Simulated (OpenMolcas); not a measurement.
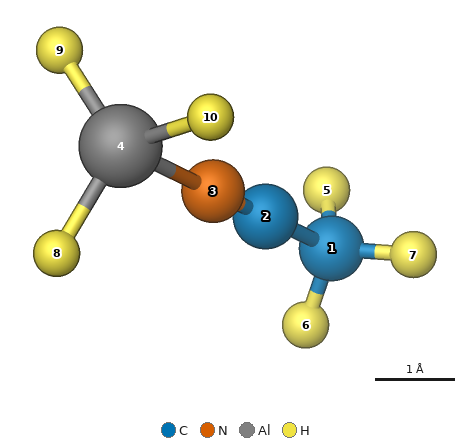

Fig. 1: The input geometry (ball-and-stick view, seen at a tilt; atoms are numbered from 1 in the order of the input). Sticks mark near contacts. Bond lengths as drawn: Al–H 1.60 Å, Al–N 2.02 Å, C–C 1.44 Å, C–H 1.09 Å and C–N 1.14 Å.

C$_{2}$H$_{6}$AlN: optimise calculation (part 1 of 2)

The run: optimise calculation of C$_{2}$H$_{6}$AlN, SMILES CC#[N+][AlH3-]. Method and program: CASSCF/STO-3G (OpenMolcas 26.06).

The run did not end well. The geometry comes from this level: PBE0-D4/def2-TZVP.

**Input file**
```
&GATEWAY
  Coord
  10
  angstrom
  C       -0.999500       1.544300      -1.216600
  C       -0.344500       0.533500      -0.424400
  N        0.175300      -0.267700       0.204000
  Al       1.099600      -1.682300       1.317900
  H       -1.498900       2.258500      -0.560000
  H       -1.738400       1.077100      -1.869700
  H       -0.261100       2.069000      -1.825000
  H        0.538100      -2.991100       0.588600
  H        0.491000      -1.317100       2.752000
  H        2.621300      -1.275300       1.036200
  Basis = STO-3G
  Group = NoSym
>>> COPY $CurrDir/step2.RasOrb $Project.RasOrb
>>> EXPORT MOLCAS_MAXITER=40
>>> Do While

&SEWARD

&RASSCF
  FileOrb = $Project.RasOrb
  Spin = 1
  Nactel = 10 0 0
  Inactive = 14
  Ras2 = 10
  CIRoot = 2 2 1
  RlxRoot = 2
  OrbListing = Nothing
  OrbAppear = Compact

&SLAPAF
>>> EndDo
```

Hardware: 1 thread of Intel Xeon @ 2.50GHz (Skylake/Cascade Lake), 176 GiB of memory available, shared host.

Command:
```bash
export MOLCAS_MEM=1860
pymolcas step5.inp > step5.log
```

**What the program printed**
```
--- Start Module: gateway ---

                                              &GATEWAY

                       available to each process: 1.9 GB of memory, 1 thread

++    Symmetry information:
      ---------------------

                    Character Table for C1

                             E
                    a        1  x, y, xy, Rz, z, xz, Ry, yz, Rx, I
--

++    Basis set information:
      ----------------------

      Basis set label: C.STO-3G.........

      Electronic valence basis set:
      ------------------
      Associated Effective Charge   6.000000 au
      Associated Actual Charge      6.000000 au
      Nuclear Model: Point charge

      Shell  nPrim  nBasis  Cartesian Spherical Contaminant
         s       6       2        X
         p       3       1        X

      Basis set label: N.STO-3G.........

      Electronic valence basis set:
      ------------------
      Associated Effective Charge   7.000000 au
      Associated Actual Charge      7.000000 au
      Nuclear Model: Point charge

      Shell  nPrim  nBasis  Cartesian Spherical Contaminant
         s       6       2        X
         p       3       1        X

      Basis set label: AL.STO-3G.........

      Electronic valence basis set:
      ------------------
      Associated Effective Charge  13.000000 au
      Associated Actual Charge     13.000000 au
      Nuclear Model: Point charge

      Shell  nPrim  nBasis  Cartesian Spherical Contaminant
         s       9       3        X
         p       6       2        X

      Basis set label: H.STO-3G.........

      Electronic valence basis set:
      ------------------
      Associated Effective Charge   1.000000 au
      Associated Actual Charge      1.000000 au
      Nuclear Model: Point charge

      Shell  nPrim  nBasis  Cartesian Spherical Contaminant
         s       3       1        X
--

++    Molecular structure info:
      -------------------------

                    ************************************************
                    **** Cartesian Coordinates / bohr, angstrom ****
                    ************************************************

     Center  Label                x              y              z                     x              y              z
        1      C1              -1.888781       2.918304      -2.299041             -0.999500       1.544300      -1.216600
        2      C2              -0.651011       1.008169      -0.802000             -0.344500       0.533500      -0.424400
        3      N3               0.331269      -0.505880       0.385504              0.175300      -0.267700       0.204000
        4      AL4              2.077943      -3.179086       2.490470              1.099600      -1.682300       1.317900
        5      H5              -2.832510       4.267946      -1.058247             -1.498900       2.258500      -0.560000
        6      H6              -3.285100       2.035424      -3.533221             -1.738400       1.077100      -1.869700
        7      H7              -0.493407       3.909843      -3.448750             -0.261100       2.069000      -1.825000
        8      H8               1.016862      -5.652360       1.112293              0.538100      -2.991100       0.588600
        9      H9               0.927856      -2.488958       5.200526              0.491000      -1.317100       2.752000
       10      H10              4.953539      -2.409968       1.958134              2.621300      -1.275300       1.036200

                    ***************************************
                    *    InterNuclear Distances / bohr    *
                    ***************************************

               1 C1            2 C2            3 N3            4 AL4           5 H5            6 H6
    1 C1       0.000000
    2 C2       2.724303        0.000000
    3 N3       4.884715        2.160412        0.000000
    4 AL4      8.709333        5.985036        3.824629        0.000000
    5 H5       2.061972        3.930745        5.906211        9.600221        0.000000
    6 H6       2.062131        3.931062        5.907009        9.604072        3.363702        0.000000
    7 H7       2.062050        3.930629        5.905947        9.598912        3.363651        3.363648
    8 H8       9.671413        7.128040        5.242568        3.023632       10.860082        9.959402
    9 H9       9.665166        7.124117        5.241465        3.023803        9.948284       10.700344
   10 H10      9.660816        7.121304        5.240620        3.023901       10.691850       10.853187

               7 H7            8 H8            9 H9           10 H10
    7 H7       0.000000
    8 H8      10.701390        0.000000
    9 H9      10.852402        5.169979        0.000000
   10 H10      9.942014        5.169718        5.169669        0.000000

                    *******************************************
                    *    InterNuclear Distances / angstrom    *
                    *******************************************

               1 C1            2 C2            3 N3            4 AL4           5 H5            6 H6
    1 C1       0.000000
    2 C2       1.441639        0.000000
    3 N3       2.584880        1.143241        0.000000
    4 AL4      4.608781        3.167144        2.023906        0.000000
    5 H5       1.091149        2.080061        3.125432        5.080218        0.000000
    6 H6       1.091233        2.080228        3.125855        5.082256        1.779994        0.000000
    7 H7       1.091190        2.079999        3.125292        5.079525        1.779967        1.779966
    8 H8       5.117892        3.771996        2.774247        1.600037        5.746908        5.270289
    9 H9       5.114586        3.769920        2.773664        1.600127        5.264405        5.662378
   10 H10      5.112284        3.768432        2.773217        1.600180        5.657883        5.743259

               7 H7            8 H8            9 H9           10 H10
    7 H7       0.000000
    8 H8       5.662932        0.000000
    9 H9       5.742844        2.735835        0.000000
   10 H10      5.261087        2.735697        2.735671        0.000000

                    **************************************
                    *    Valence Bond Angles / degree    *
                    **************************************
                          Atom centers                 Phi
                      2 C2       1 C1       5 H5       109.65
                      2 C2       1 C1       6 H6       109.65
                      2 C2       1 C1       7 H7       109.64
                      5 H5       1 C1       6 H6       109.30
                      5 H5       1 C1       7 H7       109.30
                      6 H6       1 C1       7 H7       109.29
                      1 C1       2 C2       3 N3       179.97

           ***************************************************************
           *              Valence Dihedral Angles / degree               *
           ***************************************************************
                    Atom centers                       Phi1     Phi2     Theta
           3 N3       2 C2       1 C1       5 H5        179.97   109.65   -69.97
           3 N3       2 C2       1 C1       6 H6        179.97   109.65   170.02
           3 N3       2 C2       1 C1       7 H7        179.97   109.64    50.03
--

            Nuclear Potential Energy            131.58428350 au

--- Stop Module: gateway /rc=_RC_ALL_IS_WELL_ ---

>>> COPY step2.RasOrb step5.RasOrb

>>> EXPORT MOLCAS_MAXITER = 40

--- Start Module: seward ---

                                              &SEWARD

                       available to each process: 1.9 GB of memory, 1 thread

               SEWARD will generate:
                  Multipole Moment integrals up to order  2
                  Kinetic Energy integrals
                  Nuclear Attraction integrals (point charge)
                  One-Electron Hamiltonian integrals
                  Velocity integrals
                  Orbital angular momentum around (  0.4296  -0.6488   0.5014 )
                  Velocity quadrupole around (  0.4296  -0.6488   0.5014 )
                  Two-Electron Repulsion integrals

                   Integrals are discarded if absolute value <: 1.00E-14
                   Integral cutoff threshold is set to       <: 1.00E-16

            Nuclear Potential Energy            131.58428350 au

      Basis set specifications :
      Symmetry species         a
      Basis functions           30

--- Stop Module: seward /rc=_RC_ALL_IS_WELL_ ---
--- Module seward spent 1 second ---

--- Start Module: rasscf ---

                                              &RASSCF

                       available to each process: 1.9 GB of memory, 1 thread

      Header of the ONEINT file:
      --------------------------

      OrdInt status: non-squared

      Cartesian coordinates in angstrom:
      -----------------------------------------------------
      No.  Label        X            Y            Z
      -----------------------------------------------------
       1   C1        -0.99950000   1.54430000  -1.21660000
       2   C2        -0.34450000   0.53350000  -0.42440000
       3   N3         0.17530000  -0.26770000   0.20400000
       4   AL4        1.09960000  -1.68230000   1.31790000
       5   H5        -1.49890000   2.25850000  -0.56000000
       6   H6        -1.73840000   1.07710000  -1.86970000
       7   H7        -0.26110000   2.06900000  -1.82500000
       8   H8         0.53810000  -2.99110000   0.58860000
       9   H9         0.49100000  -1.31710000   2.75200000
      10   H10        2.62130000  -1.27530000   1.03620000
      -----------------------------------------------------
      Nuclear repulsion energy =  131.58428350

++    Wave function specifications:
      -----------------------------

      Number of closed shell electrons          28
      Number of electrons in active shells      10
      Max number of holes in RAS1 space          0
      Max nr of electrons in RAS3 space          0
      Number of inactive orbitals               14
      Number of active orbitals                 10
      Number of secondary orbitals               6
      Spin quantum number                      0.0
      State symmetry                             1
--

++    Orbital specifications:
      -----------------------

      Symmetry species                           1
                                                 a
      Frozen orbitals                            0
      Inactive orbitals                         14
      Active orbitals                           10
      RAS1 orbitals                              0
      RAS2 orbitals                             10
      RAS3 orbitals                              0
      Secondary orbitals                         6
      Deleted orbitals                           0
      Number of basis functions                 30
--

++    CI expansion specifications:
      ----------------------------

      Number of CSFs                         19404
      Number of spin combinations            31878
      Number of determinants                 63504
      Number of root(s) required                 2
      Root chosen for geometry opt.              2
      CI roots used                              1     2
      weights                                0.500 0.500
      highest root included in the CI            2
      max. size of the explicit Hamiltonian    200
--

++    Optimization specifications:
      ----------------------------

      RASSCF algorithm: Conventional
      Maximum number of macro iterations       200
      Maximum number of SX iterations          100
      Threshold for RASSCF energy            1.000E-08
      Threshold for max MO rotation          1.000E-01
      Threshold for max BLB element          1.000E-04
      Level shift parameter                  5.000E-01
      Make Quasi-Newton update
--

      The MO-coefficients are taken from the file:
      step5.RasOrb
      Title: RASSCF average (pseudo-natural) orbitals

      Total molecular charge    0.00

      ************************************************************************************************************************
      *                                            Wave function control section                                             *
      ************************************************************************************************************************

                                         RASSCF iterations: Energy and convergence statistics
                                         ----------------------------------------------------

          iter iter root      energy       change     param      element    value   shift minimum  type update hh:mm:ss
 Nr of preliminary CI iterations:   5
        1   1    6    0  -370.98575801    0.00E+00   2.65E-04   10  25 1 -3.06E-04*  0.10   0.00    SX    NO    0:00:01
        2   1    5    0  -370.98575826   -2.54E-07* -1.04E-04   10  25 1 -6.61E-05   0.10   0.00    SX    NO    0:00:00
        3   1    5    0  -370.98575828   -1.61E-08* -4.27E-05   10  25 1 -1.55E-05   0.10   0.00    SX    NO    0:00:00
        4   9    5    0  -370.98576360   -5.32E-06*  1.48E-04   17  25 1 -1.24E-04*  0.10   0.00    SX    NO    0:00:00
        5   1    5    0  -370.98576366   -5.54E-08*  2.42E-04   10  25 1  1.71E-04*  0.10   1.31    QN   YES    0:00:00
        6   6    5    0  -370.98576373   -7.55E-08*  1.20E-04   17  30 1  4.46E-05   0.10   0.90    QN   YES    0:00:00
        7   1    5    0  -370.98576373    1.13E-09   6.09E-05   10  25 1  1.31E-04*  0.10   0.39    QN   YES    0:00:00
        8   3    5    0  -370.98576374   -9.00E-09   6.36E-05   10  25 1  9.90E-05   0.10   1.48    QN   YES    0:00:00
      Convergence after  8 iterations
        9   1    5    0  -370.98576375   -8.05E-09   6.36E-05   10  25 1  2.97E-05   0.10   1.48    QN   YES    0:00:00

      ************************************************************************************************************************
                                                      Wave function printout:
                       occupation of active orbitals, and spin coupling of open shells (u,d: Spin up or down)
      ************************************************************************************************************************

      Note: transformation to natural orbitals
      has been made, which may change the order of the CSFs.

      printout of CI-coefficients larger than  0.05 for root  1
      energy=    -371.167134
      conf/sym  1111111111     Coeff  Weight
             1  2222200000   0.94740 0.89757
            36  2222000020  -0.05765 0.00332
            55  222ud000ud   0.08244 0.00680
            74  2u22d02000  -0.07518 0.00565
            88  u222dud000   0.05090 0.00259
           111  2220200020  -0.05847 0.00342
           147  u22d220000   0.05585 0.00312
           181  2ud220ud00   0.05585 0.00312
           195  u2d22u0d00  -0.05854 0.00343
           209  2022202000  -0.10554 0.01114
           223  ud222ud000   0.09637 0.00929
           237  0222220000  -0.11813 0.01395
           342  uu222dd000  -0.06956 0.00484
```

Time and hardware: the OpenMolcas run behind this (10 atoms in its input) lasted 18 s of wall time on one thread of Intel Xeon Platinum 8259CL (Skylake/Cascade Lake). The machine was shared with other jobs, which can slow a run.
